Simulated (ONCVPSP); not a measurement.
**An ONCV potential for Mo, from input to tests**

Aim: build the potential from the settings below, then test how well it stands in for the atom: other configurations, scattering, ghost states and the plane-wave cutoff that it needs.

The numbers are computed with ONCVPSP 4.0.1.1 (patched build) (PBE, scalar-relativistic, spin-unpolarised reference atom).

### Step 1. Starting point

The settings as typed:

| Property | Result |
| --- | --- |
| element | molybdenum (Mo, Z = 42) |
| type | optimised norm-conserving Vanderbilt (ONCV) |
| frozen core | [Ar] 3d10 |
| valence charge | 14 |
| reference configuration | 4s2 4p6 4d5 5s1 |
| partial waves | 4s+5s: rc 1.70 bohr, ncon 4, nbas 8, qcut 7.3 1/bohr, 3 projectors, debl 1.4 Ha; 4p: rc 1.55 bohr, ncon 3, nbas 6, qcut 7.5 1/bohr, 1 projector; 4d: rc 1.80 bohr, ncon 4, nbas 9, qcut 4.5 1/bohr, 2 projectors, debl 2.5 Ha |
| local potential | polynomial inside 1.40 bohr (lpopt 5, dvloc0 0 Ha) |
| core correction | not asked for |

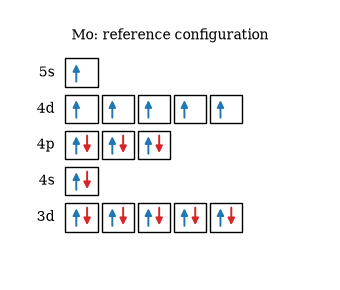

The outer shells as boxes. The arrows follow Hund's rule for the drawing; the calculation itself is spin-unpolarised.

### Step 2. The generation run

Mo.dat reads:

```
# ATOM AND REFERENCE CONFIGURATION
# atsym  z   nc   nv     iexc    psfile
  Mo 42.00    6    4        4      upf
#
#   n    l    f
    1    0    2.00
    2    0    2.00
    2    1    6.00
    3    0    2.00
    3    1    6.00
    3    2   10.00
    4    0    2.00
    4    1    6.00
    4    2    5.00
    5    0    1.00
#
# PSEUDOPOTENTIAL AND OPTIMIZATION
# lmax
    2
#
#   l,   rc,      ep,       ncon, nbas, qcut
    0    1.70    0.00    4    8    7.30
    1    1.55    0.00    3    6    7.50
    2    1.80    0.00    4    9    4.50
#
# LOCAL POTENTIAL
# lloc, lpopt,  rc(5),   dvloc0
    4    5    1.40    0.00
#
# VANDERBILT-KLEINMAN-BYLANDER PROJECTORs
# l, nproj, debl
    0    3    1.40
    1    1    0.30
    2    2    2.50
#
# MODEL CORE CHARGE
# icmod, fcfact, rcfact
    0    0.00    0.00
#
# LOG DERIVATIVE ANALYSIS
# epsh1, epsh2, depsh
   -4.00    5.00    0.02
#
# OUTPUT GRID
# rlmax, drl
    6.00    0.01
#
# TEST CONFIGURATIONS
# ncnf
    4
# nvcnf
#   n    l    f
    4
    4    0    2.00
    4    1    6.00
    4    2    5.00
    5    0    0.00
#
    4
    4    0    2.00
    4    1    6.00
    4    2    4.00
    5    0    0.00
#
    4
    4    0    2.00
    4    1    6.00
    4    2    3.00
    5    0    0.00
#
    5
    4    0    2.00
    4    1    6.00
    4    2    5.00
    5    0    0.00
    5    1    1.00
#
```

Started as:

```
oncvpsp.x < Mo.dat > Mo.out
```

The output, Mo.out (without the consistency checks and plot data):

```text
ONCVPSP  (Optimized Norm-Conservinng Vanderbilt PSeudopotential)
scalar-relativistic version 4.0.1.1, modified

#   n    l    f        energy (Ha)
    1    0    2.00    -7.2847040E+02
    2    0    2.00    -1.0288456E+02
    2    1    6.00    -9.1975058E+01
    3    0    2.00    -1.7512271E+01
    3    1    6.00    -1.3936975E+01
    3    2   10.00    -8.1208295E+00
    4    0    2.00    -2.3647141E+00
    4    1    6.00    -1.4143201E+00
    4    2    5.00    -1.3792070E-01
    5    0    1.00    -1.5018184E-01

Reference configufation results
  iterations    29
  all-electron total energy (Ha)   -4.04861934D+03

Begin loop to  construct optimized pseudo wave functions
and semi-local pseudopoentials for all angular momenta

   Wellstate for l =  0  n =  6
     eigenvalue =   1.2498
     asymptotic potential =   1.7498
     half-point radius =  3.7318

Calculating optimized projector #   1

 for l=   0

    Fraction of norm inside rc  0.928318
    Optimizing pswf for qcut=   7.30 a_B^-1,  ecut=  26.68 Ha
    Residual kinetic energy error=  2.78D-06 Ha

    Energy error per electron        Cutoff
         Ha          eV             Ha
         0.01000     0.27211       14.47
         0.00100     0.02721       18.89
         0.00010     0.00272       22.31
         0.00001     0.00027       25.23

Calculating optimized projector #   2

 for l=   0

    Fraction of norm inside rc  0.043934
    Optimizing pswf for qcut=   7.30 a_B^-1,  ecut=  26.68 Ha
    Residual kinetic energy error=  1.99D-06 Ha

    Energy error per electron        Cutoff
         Ha          eV             Ha
         0.01000     0.27211       10.16
         0.00100     0.02721       16.69
         0.00010     0.00272       21.26
         0.00001     0.00027       24.48

Calculating optimized projector #   3

 for l=   0

    Fraction of norm inside rc  0.093217
    Optimizing pswf for qcut=   7.30 a_B^-1,  ecut=  26.68 Ha
    Residual kinetic energy error=  1.10D-05 Ha

    Energy error per electron        Cutoff
         Ha          eV             Ha
         0.01000     0.27211       14.05
         0.00100     0.02721       19.51
         0.00010     0.00272       23.52
         0.00001     0.00027       27.11

Calculating optimized projector #   1

 for l=   1

    Fraction of norm inside rc  0.783221
    Optimizing pswf for qcut=   7.50 a_B^-1,  ecut=  28.12 Ha
    Residual kinetic energy error=  1.19D-05 Ha

    Energy error per electron        Cutoff
         Ha          eV             Ha
         0.01000     0.27211        8.97
         0.00100     0.02721       17.90
         0.00010     0.00272       23.64
         0.00001     0.00027       31.23

   Wellstate for l =  2  n =  6
     eigenvalue =   2.3621
     asymptotic potential =   2.8621
     half-point radius =  3.6529

Calculating optimized projector #   1

 for l=   2

    Fraction of norm inside rc  0.513567
    Optimizing pswf for qcut=   4.51 a_B^-1,  ecut=  10.15 Ha
    Residual kinetic energy error=  2.26D-02 Ha

    Energy error per electron        Cutoff
         Ha          eV             Ha
         0.01000     0.27211       12.13
         0.00100     0.02721       79.55
         0.00010     0.00272       96.51
         0.00001     0.00027      124.19

Calculating optimized projector #   2

 for l=   2

    Fraction of norm inside rc  0.114224
    Optimizing pswf for qcut=   4.51 a_B^-1,  ecut=  10.15 Ha
    Residual kinetic energy error=  6.38D-02 Ha

    Energy error per electron        Cutoff
         Ha          eV             Ha
         0.01000     0.27211       13.71
         0.00100     0.02721       27.10
         0.00010     0.00272       64.33
         0.00001     0.00027       99.11

Construct Vanderbilt / Kleinmman-Bylander projectors

B matrix Hermiticity error, ll=   0
   1   2    1.8693E-04
   1   3   -4.0935E-04
   2   3    5.0928E-05

  Orthonormal projector coefficients  1.4045E+01  3.1389E+00  5.5219E-01

B matrix Hermiticity error, ll=   2
   1   2   -1.9290E-04

  Orthonormal projector coefficients  9.2134E+00 -5.0242E+00

Pseudoatom total energy  -67.865105

Diagnostic tests using Vanderbilt-Kleinman-Bylander pseudopotentials
  1 or more projectors used as specified by nproj input data

   l    rcore       rmatch      e in        delta e   norm test  slope test

   0   1.7088834   1.7607689  -2.3647141   0.0000015   1.0001497   1.0001451
   0   1.7088834   1.7607689  -0.1501818   0.0000031   1.0000385   1.0000318
   0   1.7088834   1.7607689   1.2498182   0.0000402   1.0002532   1.0002532

   1   1.5529045   1.6000541  -1.4143201   0.0000139   0.9999964   1.0000275

   2   1.8034092   1.8581646  -0.1379207  -0.0000000   1.0000439   1.0000453
   2   1.8034092   1.8581646   2.3620793   0.0000331   1.0001834   1.0001834

 Testing for bound ghosts
   n   l    E NL Schr. Eq   E Basis Diag.   E Cutoff

   1   0       -2.364713       -2.364712    120.01
   2   0       -0.150179       -0.075438    120.01

   2   1       -1.414306       -1.414240     41.26

   3   2       -0.137921       -0.130972    136.12

 Testing for highly-localized positive-energy ghosts
       l    <radius>/rc     E Basis Diag.   E Cutoff

       0        0.647561       15.094678    120.01  WARNING - GHOST(+)

       2        0.600110       19.795890    136.12  WARNING - GHOST(+)

Test configuration 0

   n   l     f        eae           eps        diff
   1   0  2.0000 -728.47039780
   2   0  2.0000 -102.88456092
   2   1  6.0000  -91.97505839
   3   0  2.0000  -17.51227143
   3   1  6.0000  -13.93697492
   3   2 10.0000   -8.12082945
   4   0  2.0000   -2.36471407   -2.36471253    1.55D-06
   4   1  6.0000   -1.41432009   -1.41430617    1.39D-05
   4   2  5.0000   -0.13792070   -0.13792073   -3.36D-08
   5   0  1.0000   -0.15018184   -0.15017877    3.07D-06

    Total energies and differences
      AE_ref= -4.04861934D+03  AE_tst= -4.04861934D+03  dif=  0.00D+00
      PS_ref= -6.78651046D+01  PS_tst= -6.78651046D+01  dif= -8.53D-14
      PSP excitation error=  8.53D-14

Test configuration 1

   n   l     f        eae           eps        diff
   1   0  2.0000 -728.71926635
   2   0  2.0000 -103.12951684
   2   1  6.0000  -92.22026278
   3   0  2.0000  -17.75824307
   3   1  6.0000  -14.18292710
   3   2 10.0000   -8.36647840
   4   0  2.0000   -2.61340332   -2.61428334   -8.80D-04
   4   1  6.0000   -1.66434364   -1.66480750   -4.64D-04
   4   2  5.0000   -0.38270971   -0.38275114   -4.14D-05

    Total energies and differences
      AE_ref= -4.04861934D+03  AE_tst= -4.04836612D+03  dif=  2.53D-01
      PS_ref= -6.78651046D+01  PS_tst= -6.76118490D+01  dif=  2.53D-01
      PSP excitation error= -3.92D-05

Test configuration 2

   n   l     f        eae           eps        diff
   1   0  2.0000 -729.15509199
   2   0  2.0000 -103.56975447
   2   1  6.0000  -92.66017218
   3   0  2.0000  -18.19629598
   3   1  6.0000  -14.62097519
   3   2 10.0000   -8.80496008
   4   0  2.0000   -3.04115194   -3.04085919    2.93D-04
   4   1  6.0000   -2.08554804   -2.08536084    1.87D-04
   4   2  4.0000   -0.76537044   -0.76522911    1.41D-04

    Total energies and differences
      AE_ref= -4.04861934D+03  AE_tst= -4.04779792D+03  dif=  8.21D-01
      PS_ref= -6.78651046D+01  PS_tst= -6.70436447D+01  dif=  8.21D-01
      PSP excitation error= -4.16D-05

Test configuration 3

   n   l     f        eae           eps        diff
   1   0  2.0000 -729.67518224
   2   0  2.0000 -104.09668637
   2   1  6.0000  -93.18668284
   3   0  2.0000  -18.71737570
   3   1  6.0000  -15.14202315
   3   2 10.0000   -9.32684735
   4   0  2.0000   -3.53901479   -3.53606106    2.95D-03
   4   1  6.0000   -2.57322110   -2.57115473    2.07D-03
   4   2  3.0000   -1.20928239   -1.20772757    1.55D-03

    Total energies and differences
      AE_ref= -4.04861934D+03  AE_tst= -4.04681509D+03  dif=  1.80D+00
      PS_ref= -6.78651046D+01  PS_tst= -6.60614869D+01  dif=  1.80D+00
      PSP excitation error=  6.28D-04

Test configuration 4

   n   l     f        eae           eps        diff
   1   0  2.0000 -728.52007829
   2   0  2.0000 -102.93243705
   2   1  6.0000  -92.02299958
   3   0  2.0000  -17.56086872
   3   1  6.0000  -13.98555348
   3   2 10.0000   -8.16925317
   4   0  2.0000   -2.41482968   -2.41401489    8.15D-04
   4   1  6.0000   -1.46494492   -1.46396021    9.85D-04
   4   2  5.0000   -0.18489787   -0.18389188    1.01D-03
   5   1  1.0000   -0.06408568   -0.06442188   -3.36D-04

    Total energies and differences
      AE_ref= -4.04861934D+03  AE_tst= -4.04850393D+03  dif=  1.15D-01
      PS_ref= -6.78651046D+01  PS_tst= -6.77505437D+01  dif=  1.15D-01
      PSP excitation error=  8.52D-04
```

Wall time 5.8 s (1 thread of Neoverse-N1, shared host).

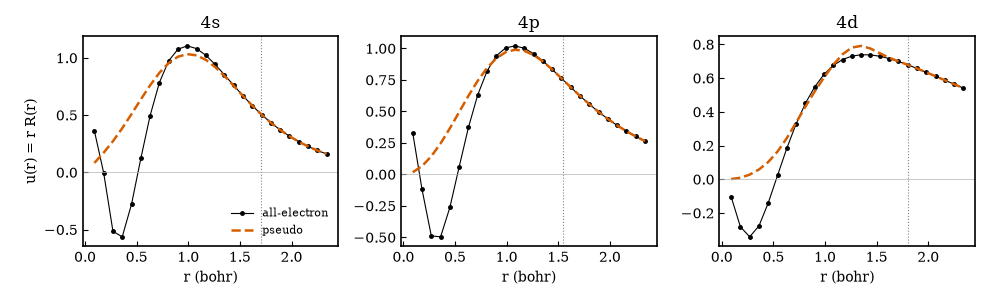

All-electron and pseudo partial waves (4s, 4p, 4d), with the matching radii dotted. The curves join 26 sampled radii, too few to resolve the innermost nodes.

### Step 3. Transferability, from the output's test configurations

The tests as a table, with energies relative to 4s2 4p6 4d5 5s1.

```tsv
valence configuration	charge	ΔE all-electron (eV)	error AE − PS (meV)
4s2 4p6 4d5 5s0	+1	6.890	-1.1
4s2 4p6 4d4 5s0	+2	22.352	-1.1
4s2 4p6 4d3 5s0	+3	49.096	+17
4s2 4p6 4d5 5s0 5p1	0	3.141	+23
```

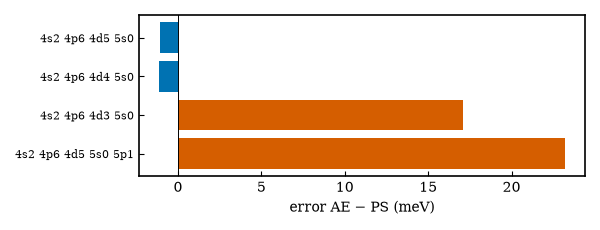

Error of the potential in each test configuration.

### Step 4. Logarithmic derivatives

Taken from the files of the generation run. The phase is arctan(r·R′/R) of the radial function R, unwrapped, with energies in Ha. A pole is an energy at which the radial function vanishes at the test radius. The pseudo phase is shifted by a multiple of π to meet the all-electron one at the reference energy. Levels narrower than the energy grid can be missing from the poles. The last column is the largest difference on the grid between −0.5 and +0.5 Ha.

| channel | radius (bohr) | reference (Ha) | poles AE | poles PS | window around the reference with phases within 0.05 rad (Ha) | largest difference near zero (rad) |
| --- | --- | --- | --- | --- | --- | --- |
| s | 1.73 | -0.15 | -1.86 | -1.86 | the whole range | 0.000 |
| p | 1.57 | -1.41 | -0.16 | -0.19 | below 1.6 | 0.010 |
| d | 1.83 | -0.14 | 1.01 | 1.01 | below 3.6 | 0.000 |

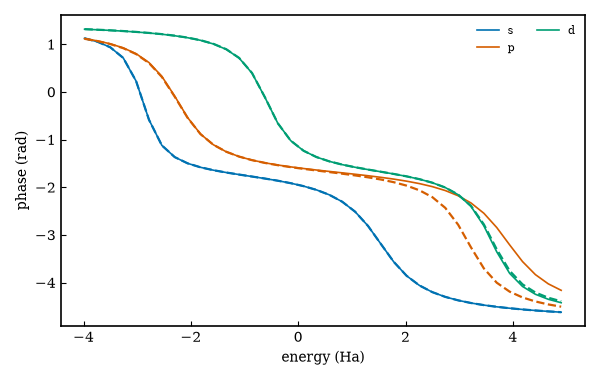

All-electron (solid) and pseudo (dashed) phases against energy.

### Step 5. Convergence and ghost test

From the same output: the cutoffs (Ha) at which the residual kinetic energy of the hardest occupied pseudo-wave falls to 1 and 0.1 mHa per electron are 80 Ha and 97 Ha.

The program's own ghost test: no bound ghost flagged; GHOST(+) flagged for s at 410.7 eV, d at 538.7 eV.

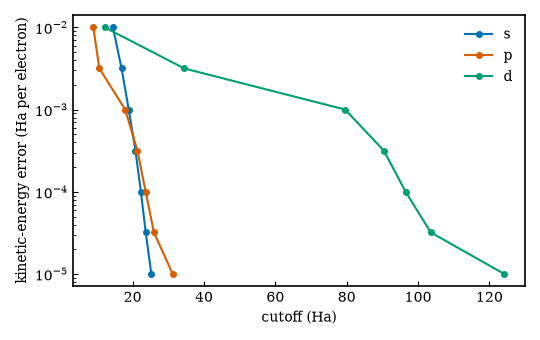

Convergence profile of the first projector's wave in each channel.

### Step 6. Summary of results

| quantity | value |
| --- | --- |
| cutoffs for 1 and 0.1 mHa per electron, occupied waves | 80 Ha and 97 Ha |
| bound ghosts | none found |
| GHOST(+) flags | s at 411 eV, d at 539 eV |
| largest test error (AE − PS) | +23 meV, for 4s2 4p6 4d5 5s0 5p1 |
| largest phase difference near zero energy, channels read | 0.010 rad |

The worst unpolarised test, 4s2 4p6 4d5 5s0 5p1, is off by 23 meV on 3.1 eV; by total energies transferability rates as good. The potential is very hard: the looser tolerance needs 80 Ha. At the looser tolerance the 4d wave is the slowest; 4s needs 19 Ha. The program's ghost test flags no bound state. Near zero energy the phases of the channels with partial waves agree within 0.010 rad. The program also flags highly localised states, GHOST(+) (s, d). These are tests on the free atom; a crystal test is still owed.
